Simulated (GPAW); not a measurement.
## Near-edge structure at the Sc K edge of ScHg (Pm-3m)

What does one-electron theory with a core hole give for the Sc K edge of ScHg (Pm-3m)?

Method: X-ray absorption from dipole matrix elements to empty bands, plane-wave PAW LDA, without spin-orbit coupling, in GPAW 26.7.0.

## 1. The structure

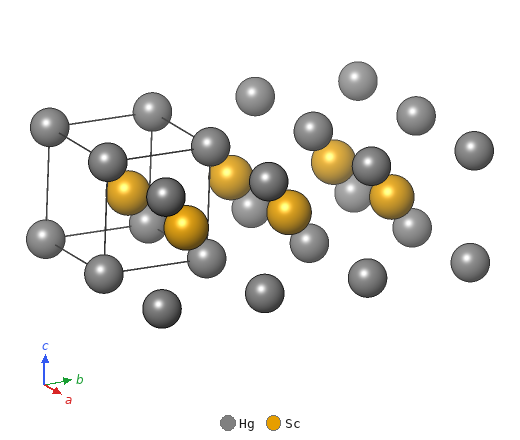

The starting structure, seen slightly off an axis (mercury grey, scandium orange). 2×3×1 cells are drawn. Some periodic images of atoms are drawn too.

Coordinates:

```xyz
2
Lattice="3.4800 0.0000 0.0000 0.0000 3.4800 0.0000 0.0000 0.0000 3.4800" Properties=species:S:1:pos:R:3 pbc="T T T"
Hg    0.0000    0.0000    0.0000
Sc    1.7400    1.7400    1.7400
```

## 2. Ground state of the crystal

The ground state comes first: it tells whether the system has a gap, which decides how the excited electron is treated.

Contents of scf.py:

```python
import numpy as np
from ase import Atoms
from ase.parallel import parprint, paropen
from gpaw import GPAW, PW, FermiDirac, Mixer, MixerDif, setup_paths
from gpaw.test import gen
setup_paths.insert(0, '.')
gen('Sc', name='nch1s', xcname='LDA', corehole=(1, 0, 0), write_xml=True)
from gpaw.mpi import world
world.barrier()

atoms = Atoms('HgSc',
    cell=[[3.48, 0, 0],
     [0, 3.48, 0],
     [0, 0, 3.48]],
    scaled_positions=[[0, 0, 0],
     [0.5, 0.5, 0.5]],
    pbc=True)
atoms.calc = calc = GPAW(legacy_gpaw=True, mode=PW(430, force_complex_dtype=True), xc='LDA', setups={1: 'nch1s'},
    kpts={'size': (7, 7, 7), 'gamma': True}, occupations=FermiDirac(0.05),
    charge=0, mixer=Mixer(0.1, 5, 50), maxiter=150,
    convergence={'density': 0.0001, 'eigenstates': 1e-6}, txt='scf.txt')
energy = atoms.get_potential_energy() + calc.get_reference_energy()
ef = calc.get_fermi_level()
out = dict(energy=energy, fermi=ef, forces=atoms.get_forces().tolist())
parprint(f'all-electron energy {energy:.4f} eV, Fermi level {ef:.4f} eV')
ev = np.array([[calc.get_eigenvalues(k, s) for k in range(len(calc.get_ibz_k_points()))] for s in range(calc.get_number_of_spins())])
out['homo'], out['lumo'], out['counts'] = ev[ev < ef].max(), ev[ev > ef].min(), sorted(set((ev < ef).sum((0, 2)).tolist()))
out['filled'] = (ev[:, 0] < ef).sum(1).tolist()
import json
with paropen('out.json', 'w') as f:
    json.dump(out, f)
```

Started as:

```
> OMP_NUM_THREADS=1 mpirun -n 4 gpaw python scf.py
```

Numbers of over 12 decimals in the logs are rounded to 6 here.

What it wrote:

```text
Input parameters:
  convergence: {density: 0.0001,
                eigenstates: 1e-06}
  kpts: {gamma: True,
         size: (7, 7, 7)}
  maxiter: 150
  mixer: {backend: pulay,
          beta: 0.1,
          method: separate,
          nmaxold: 5,
          weight: 50}
  mode: {ecut: 430.0,
         force_complex_dtype: True,
         name: pw}
  occupations: {fixmagmom: False,
                name: fermi-dirac,
                width: 0.05}
  setups: {1: nch1s}

Initialize ...

[... PAW data sets ...]

Reference energy: -553606.589292  # eV

Spin-paired calculation

[... convergence settings ...]
Symmetries present (total): 48
  [... symmetry matrices ...]

343 k-points: 7 x 7 x 7 Monkhorst-Pack grid
20 k-points in the irreducible part of the Brillouin zone
       k-points in crystal coordinates                weights
   0:     0.00000000    0.00000000    0.00000000          1/343
   1:     0.14285714    0.00000000    0.00000000          6/343
   2:     0.14285714    0.14285714    0.00000000         12/343
   3:     0.14285714    0.14285714    0.14285714          8/343
   4:     0.28571429    0.00000000    0.00000000          6/343
   5:     0.28571429    0.14285714    0.00000000         24/343
   6:     0.28571429    0.14285714    0.14285714         24/343
   7:     0.28571429    0.28571429    0.00000000         12/343
   8:     0.28571429    0.28571429    0.14285714         24/343
   9:     0.28571429    0.28571429    0.28571429          8/343
          ...
  19:     0.42857143    0.42857143    0.42857143          8/343

Wave functions: Plane wave expansion
  Cutoff energy: 430.000 eV
  Number of coefficients (min, max): 841, 870
  Pulay-stress correction: 0.000000 eV/Ang^3 (de/decut=0.000000)
  Using FFTW library
  Wavefunction extrapolation:
    Improved wavefunction reuse through dual PAW basis

Occupation numbers: Fermi-Dirac:
  width: 0.0500  # eV

Eigensolver
   Davidson(niter=2)

Densities:
  Coarse grid: 18*18*18 grid
  Fine grid: 36*36*36 grid
  Total Charge: 0.000000

Density mixing:
  Method: separate
  Backend: pulay
  Linear mixing parameter: 0.1
  old densities: 5
  Width of damping distribution: 1.1
  Damping of long wavelength oscillations: 50

[... Hamiltonian set-up ...]
Number of atoms: 2
Number of atomic orbitals: 25
Number of bands in calculation: 22
Number of valence electrons: 29
Bands to converge: occupied

... initialized

Initializing position-dependent things.

Density initialized from atomic densities
Creating initial wave functions:
  22 bands from LCAO basis set

Positions:
   0 Hg     0.000000    0.000000    0.000000    ( 0.0000,  0.0000,  0.0000)
   1 Sc     1.740000    1.740000    1.740000    ( 0.0000,  0.0000,  0.0000)

Unit cell:
           periodic     x           y           z      points  spacing
  1. axis:    yes    3.480000    0.000000    0.000000    18     0.1933
  2. axis:    yes    0.000000    3.480000    0.000000    18     0.1933
  3. axis:    yes    0.000000    0.000000    3.480000    18     0.1933

  Lengths:   3.480000   3.480000   3.480000
  Angles:   90.000000  90.000000  90.000000

Effective grid spacing dv^(1/3) = 0.1933

iter:   1    -8.454183
iter:   2    -8.305843   -0.37  -1.46
iter:   3    -8.071207   -0.97  -1.53
iter:   4    -8.056121   -2.00  -1.92
iter:   5    -8.233241   -1.61  -1.90
iter:   6    -8.283916   -0.76  -1.93
iter:   7    -8.082236   -2.52  -1.97
iter:   8    -8.058098   -2.37  -2.40
iter:   9    -8.054487   -3.42  -2.94
iter:  10    -8.056112c  -3.43  -2.63
iter:  11    -8.056211c  -4.61  -3.82
iter:  12    -8.056203c  -5.41  -4.05c
iter:  13    -8.056172c  -5.86  -4.06c
iter:  14    -8.056174c  -6.51c -3.82
iter:  15    -8.056178c  -6.96c -3.90
iter:  16    -8.056165c  -5.50  -4.01c
iter:  17    -8.056165c  -7.01c -4.25c

Converged after 17 iterations.

Dipole moment: (-0.000000, -0.000000, 0.000000) |e|*Ang

Energy contributions relative to reference atoms: (reference = -553606.589292)

Kinetic:         +9.454686
Potential:       -5.538963
External:        +0.000000
XC:             -10.132827
Entropy (-ST):   -0.014829
Local:           -1.831647
SIC:             +0.000000
--------------------------
Free energy:     -8.063580
Extrapolated:    -8.056165

Showing only first 2 kpts
 Kpt  Band  Eigenvalues  Occupancy
  0    12      0.59636    2.00000
  0    13      8.15313    0.00339
  0    14      8.15313    0.00339
  0    15     10.28428    0.00000

  1    12      0.61175    2.00000
  1    13      8.00076    0.06895
  1    14      8.08754    0.01251
  1    15      9.77211    0.00000

Fermi level: 7.83414

No gap
No difference between direct/indirect transitions

Forces in eV/Ang:
  0 Hg    0.00000    0.00000    0.00000
  1 Sc    0.00000    0.00000    0.00000
Scalar-relativistic atomic LDA calculation for Sc (Scandium, Z=21)
Core hole in 1s state (1s occupation: 2.0)
600 radial gridpoints.
|------------------------------------------------|
|------------------------------------------------|
[... the atom generator's iteration count ...]

Energy contributions:
-------------------------
Kinetic:     +767.457608
XC:           -37.092069
Potential:  -1492.606323
-------------------------
Total:       -762.240784

state      eigenvalue         ekin         rmax
-----------------------------------------------
1s^2.0 :  -161.115533   213.479235        0.048
2s^2.0 :   -17.378234    36.310250        0.284
2p^6.0 :   -14.259882    35.282801        0.232
3s^2.0 :    -2.010394     7.346128        0.926
3p^6.0 :    -1.233599     6.170333        0.967
3d^1.0 :    -0.125875     2.904225        1.096
4s^2.0 :    -0.157729     0.781674        3.069
4p^0.0 :    -0.055869     0.428549        4.035
-----------------------------------------------
(units: Bohr and Hartree)

Generating PAW setup
Kinetic energy of the core from tauc = 714.815722
Cutoffs:
rc(s)=2.320
rc(p)=2.420
rc(d)=2.260
rc(vbar)=2.260
rc(comp)=2.320
rc(nct)=2.420

Kinetic energy of the core states: 711.275779
Charge: 0.0
Core electrons: 10.0
Valence electrons: 11.0
Pseudo-core charge: 0.000003
Shape function alpha=1.858
Pseudo-electron charge 5.370589
state    eigenvalue         norm
--------------------------------
3s(2) :    -2.010394     0.485647
4s(2) :    -0.157729     0.974367
3p(6) :    -1.233599     0.308068
4p(0) :    -0.055869     0.980668
3d(1) :    -0.125875     0.602148
*d    :     0.874125
--------------------------------

Diagonalizing with gridspacing h=0.050

state   all-electron     PAW
-------------------------------
3s:      -2.010394    -2.010857
3p:      -1.233599    -1.234662
3d:      -0.125875    -0.126424
*f:                    0.063053
-------------------------------
all-electron energy -553614.6455 eV, Fermi level 7.8341 eV
```

Elapsed: 4.6 s, on 4 MPI ranks of Intel Xeon 6975P-C (Granite Rapids), shared host; peak memory 0.17 GiB.

The mesh shows no gap, so the system is treated as a metal and the core electron is put at the Fermi level (neutral cell).

## 3. Spectrum without a core hole, Sc atom 2

Without a hole the spectrum is the empty density of states of the right symmetry on the absorber, weighted by matrix elements. It needs only the small cell and serves as the baseline. The data set with a hole of occupation 0 only carries the core orbital.

The absorber has 8 Hg at 3.01 Å and 6 Sc at 3.48 Å (cube and octahedron, as in bcc, site symmetry m-3m).

Contents of xas.py:

```python
import numpy as np
from ase import Atoms
from ase.parallel import parprint, paropen
from gpaw import GPAW, PW, FermiDirac, Mixer, MixerDif, setup_paths
from gpaw.test import gen
setup_paths.insert(0, '.')
gen('Sc', name='nch1s', xcname='LDA', corehole=(1, 0, 0), write_xml=True)
from gpaw.mpi import world
world.barrier()

atoms = Atoms('HgSc',
    cell=[[3.48, 0, 0],
     [0, 3.48, 0],
     [0, 0, 3.48]],
    scaled_positions=[[0, 0, 0],
     [0.5, 0.5, 0.5]],
    pbc=True)
atoms.calc = calc = GPAW(legacy_gpaw=True, mode=PW(430, force_complex_dtype=True), xc='LDA', setups={1: 'nch1s'},
    kpts={'size': (10, 10, 10), 'gamma': True}, occupations=FermiDirac(0.1),
    charge=0, mixer=Mixer(0.1, 5, 50), maxiter=150,
    convergence={'density': 0.0001, 'eigenstates': 1e-6}, txt='scf.txt')
energy = atoms.get_potential_energy() + calc.get_reference_energy()
ef = calc.get_fermi_level()
out = dict(energy=energy, fermi=ef, forces=atoms.get_forces().tolist())
parprint(f'all-electron energy {energy:.4f} eV, Fermi level {ef:.4f} eV')
ev = np.array([[calc.get_eigenvalues(k, s) for k in range(len(calc.get_ibz_k_points()))] for s in range(calc.get_number_of_spins())])
out['homo'], out['lumo'], out['counts'] = ev[ev < ef].max(), ev[ev > ef].min(), sorted(set((ev < ef).sum((0, 2)).tolist()))
out['filled'] = (ev[:, 0] < ef).sum(1).tolist()

from ase.units import Ha
from gpaw.xas import dipole_matrix_elements
nb = int(calc.get_number_of_electrons() / 2) + 33
top = nb
nscf = calc.fixed_density(kpts={'size': (7, 7, 7), 'gamma': True},
    convergence={'eigenstates': 1.0}, txt='nscf.txt')
nscf.diagonalize_full_hamiltonian(nbands=nb)
cell = atoms.cell.array
ops = [cell.T @ U.T @ np.linalg.inv(cell.T) for U in nscf.wfs.kd.symmetry.op_scc]
E = np.arange(-25, 34, 0.1)
fwhm = np.interp(E, [4, 25], [0.9, 3.5])
Y, X, zero, highest = 0, 0, 1e9, 1e9
for spin in range(nscf.get_number_of_spins()):
    wfs = nscf.wfs
    mine = wfs.bd.get_slice()  # this rank's bands
    A = dipole_matrix_elements(wfs.setups[1])
    eps = np.zeros((wfs.kd.nibzkpts, nb))
    d = np.zeros((3, A.shape[1], wfs.kd.nibzkpts, nb), complex)
    for kpt in wfs.kpt_u:
        if kpt.s == spin and 1 in kpt.P_ani:
            eps[kpt.k, mine] = kpt.eps_n * Ha
            d[:, :, kpt.k, mine] = (kpt.weight * wfs.nspins / 2) ** 0.5 * np.inner(A, kpt.P_ani[1])
    world.sum(eps)
    world.sum(d)
    T = np.einsum('amkn,bmkn->abkn', d, d.conj()).real
    T = sum(np.einsum('ai,ijkn,bj->abkn', R, T, R) for R in ops) / len(ops)
    empty = eps > ef
    zero, highest = min(zero, eps[empty].min()), min(highest, eps[:, top - 1].min())
    lines = [(eps, T, empty)] if spin == 0 else lines + [(eps, T, empty)]
for eps, T, empty in lines:
    f = np.einsum('aakn->akn', T).reshape(3, -1)
    x = eps.ravel() - zero
    w = np.interp(x, E, fwhm) / 2.35482
    g = np.exp(-0.5 * ((E[:, None] - x) / w) ** 2) / (w * (2 * np.pi) ** 0.5)
    Y = Y + (f * empty.ravel()) @ g.T
    X = X + (f * ~empty.ravel()) @ g.T
out.update(E=E.round(2).tolist(), xas=Y.tolist(), xes=X.tolist(), zero=zero, valid=highest - zero, nk=len(eps), nb=nb)
for i in range(0, len(E), 10):
    parprint(f'{E[i]:7.2f}', *(f'{v:10.3e}' for v in Y[:, i]))
import json
with paropen('out.json', 'w') as f:
    json.dump(out, f)
```

Started as:

```
> OMP_NUM_THREADS=1 mpirun -n 4 gpaw python xas.py
```

What it wrote:

```text
Input parameters:
  convergence: {density: 0.0001,
                eigenstates: 1e-06}
  kpts: {gamma: True,
         size: (10, 10, 10)}
  maxiter: 150
  mixer: {backend: pulay,
          beta: 0.1,
          method: separate,
          nmaxold: 5,
          weight: 50}
  mode: {ecut: 430.0,
         force_complex_dtype: True,
         name: pw}
  occupations: {fixmagmom: False,
                name: fermi-dirac,
[...]
*d    :     0.874125
--------------------------------

Diagonalizing with gridspacing h=0.050

state   all-electron     PAW
-------------------------------
3s:      -2.010394    -2.010857
3p:      -1.233599    -1.234662
3d:      -0.125875    -0.126424
*f:                    0.063053
-------------------------------
all-electron energy -553614.6367 eV, Fermi level 7.8421 eV
[...]
32.00  1.041e-06  1.041e-06  1.041e-06
  33.00  1.040e-06  1.040e-06  1.040e-06
[key lines of the parts left out:]
Converged after 55 iterations.
Dipole moment: (-0.000000, -0.000000, -0.000000) |e|*Ang
Free energy:     -8.083316
Fermi level: 7.84213
```

The job ended after 20 s (4 MPI ranks; peak memory 0.27 GiB; 77 s of CPU time).

The Sc K spectrum, Sc atom 2, no core hole (energy from the lowest empty level; intensity scaled to a mean of 1 over the first 20 eV):

```tsv
E (eV)	intensity
-2.0	0.00
-0.5	0.08
1.0	0.34
2.5	0.40
4.0	0.64
5.5	0.73
7.0	0.84
8.5	0.82
10.0	1.47
11.5	1.66
13.0	2.15
14.5	1.31
16.0	0.83
17.5	1.01
19.0	1.00
20.5	0.93
22.0	1.03
23.5	1.28
25.0	1.34
26.5	1.34
28.0	1.39
29.5	1.40
31.0	1.45
```

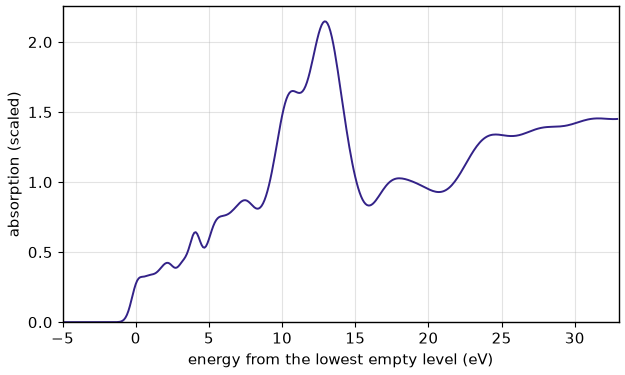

The Sc K edge, Sc atom 2, no core hole: main maxima at 7.5, 12.9 and 18.0 eV.

Main maxima below 30 eV (height): 4.1 eV (0.64), 7.5 eV (0.87), 12.9 eV (2.15) and 18.0 eV (1.03). A K edge sees empty p states. The weak features of the first eV are p character mixed into the empty d bands; the main 4p edge lies above them.

The same matrix elements for filled bands give the Sc K emission of Sc atom 2 (ground-state approximation; energy from the lowest empty level, largest value 1):

```tsv
E (eV)	emission
-24.0	0.00
-22.5	0.00
-21.0	0.00
-19.5	0.00
-18.0	0.00
-16.5	0.00
-15.0	0.00
-13.5	0.00
-12.0	0.00
-10.5	0.00
-9.0	0.01
-7.5	0.69
-6.0	0.26
-4.5	0.30
-3.0	0.14
-1.5	0.78
0.0	0.38
1.5	0.00
3.0	0.00
```

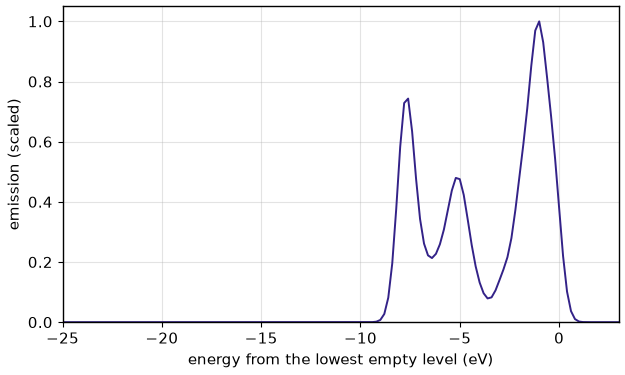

X-ray emission from the filled bands.

Emission maxima: -7.6 eV (0.74), -5.2 eV (0.48) and -1.0 eV (1.00).

## 4. Supercell without a hole, the energy reference

The photon energy needs a difference of total energies, so the cell and mesh of the coming hole run are first run without a hole.

Changes to scf.py since step 2:

```diff
@@ -10,11 +10,17 @@
 
-atoms = Atoms('HgSc',
-    cell=[[3.48, 0, 0],
-     [0, 3.48, 0],
-     [0, 0, 3.48]],
+atoms = Atoms('Hg4Sc4',
+    cell=[[3.48, 3.48, 3.48],
+     [-3.48, 3.48, -3.48],
+     [-3.48, -3.48, 3.48]],
     scaled_positions=[[0, 0, 0],
-     [0.5, 0.5, 0.5]],
+     [0, 0.5, 0.5],
+     [0.5, 0, 0.5],
+     [0.5, 0.5, 0],
+     [0.5, 0, 0],
+     [0.5, 0.5, 0.5],
+     [0, 0, 0.5],
+     [0, 0.5, 0]],
     pbc=True)
-atoms.calc = calc = GPAW(legacy_gpaw=True, mode=PW(430, force_complex_dtype=True), xc='LDA', setups={1: 'nch1s'},
-    kpts={'size': (7, 7, 7), 'gamma': True}, occupations=FermiDirac(0.05),
+atoms.calc = calc = GPAW(legacy_gpaw=True, mode=PW(430, force_complex_dtype=True), xc='LDA', setups={4: 'nch1s'},
+    kpts={'size': (5, 5, 5), 'gamma': True}, occupations=FermiDirac(0.1),
     charge=0, mixer=Mixer(0.1, 5, 50), maxiter=150,
```

Started as:

```
> OMP_NUM_THREADS=1 mpirun -n 4 gpaw python scf.py
```

What it wrote:

```text
Input parameters:
  convergence: {density: 0.0001,
                eigenstates: 1e-06}
  kpts: {gamma: True,
         size: (5, 5, 5)}
  maxiter: 150
  mixer: {backend: pulay,
          beta: 0.1,
          method: separate,
          nmaxold: 5,
          weight: 50}
  mode: {ecut: 430.0,
         force_complex_dtype: True,
         name: pw}
  occupations: {fixmagmom: False,
                name: fermi-dirac,
[...]
4s(2) :    -0.157729     0.974367
3p(6) :    -1.233599     0.308068
4p(0) :    -0.055869     0.980668
3d(1) :    -0.125875     0.602148
*d    :     0.874125
--------------------------------

Diagonalizing with gridspacing h=0.050

state   all-electron     PAW
-------------------------------
3s:      -2.010394    -2.010857
3p:      -1.233599    -1.234662
3d:      -0.125875    -0.126424
*f:                    0.063053
-------------------------------
all-electron energy -2214458.5452 eV, Fermi level 7.8436 eV
[key lines of the parts left out:]
Converged after 28 iterations.
Dipole moment: (0.000000, 0.000000, 0.000000) |e|*Ang
Free energy:    -32.330091
Fermi level: 7.84362
```

Wall time 38 s (4 MPI ranks); peak memory 0.27 GiB; 2.5 min of CPU time.

Reference energy: -2214458.545 eV with the cores included.

(Part 1 of 3 ends here.)

[Banner, clock and machine lines of the logs are left out without a mark of their own.]

[Logs are printed without paths, hosts, clocks, repeated set-up lines and the standing remarks that a program may print on its own settings, such as how far it seeks lower states.]

[Hosts, paths, dates, database ids (printed as entryN), source tags and the programs' standing remarks are cut or masked in the printed files.]

[Lists of maxima count a maximum above −3 eV only where it reaches 4 % of the highest in the window and stands out from its surroundings by 2 % of it (1.5 % where it reaches 55 %); shoulders and weaker maxima are passed over, and of the rest the first, up to two pre-edge ones and the few strongest are named.]
